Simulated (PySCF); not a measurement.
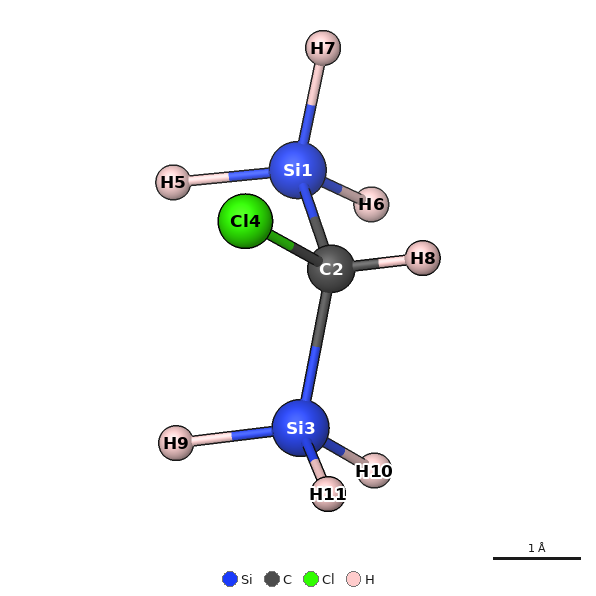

Numbered structure. Computed geometry: PBE0-D3(BJ)/def2-SVP optimisation. No frequency run is at hand to confirm it as a minimum.

Which atoms are bonded, and how long are the bonds?

| bond | length (Å) | order |
| --- | --- | --- |
| Si1–C2 | 1.894 | single |
| Si1–H5 | 1.491 | single |
| Si1–H6 | 1.496 | single |
| Si1–H7 | 1.491 | single |
| C2–Si3 | 1.895 | single |
| C2–Cl4 | 1.810 | single |
| C2–H8 | 1.102 | single |
| Si3–H9 | 1.491 | single |
| Si3–H10 | 1.496 | single |
| Si3–H11 | 1.491 | single |

Timing: the PBE0-D3(BJ)/def2-SVP geometry optimisation behind this (11 atoms in its input) took 18 s (wall time) on one thread of Arm Neoverse V1, with a peak memory of 0.43 GiB. The host was shared with other jobs, which can slow a run.
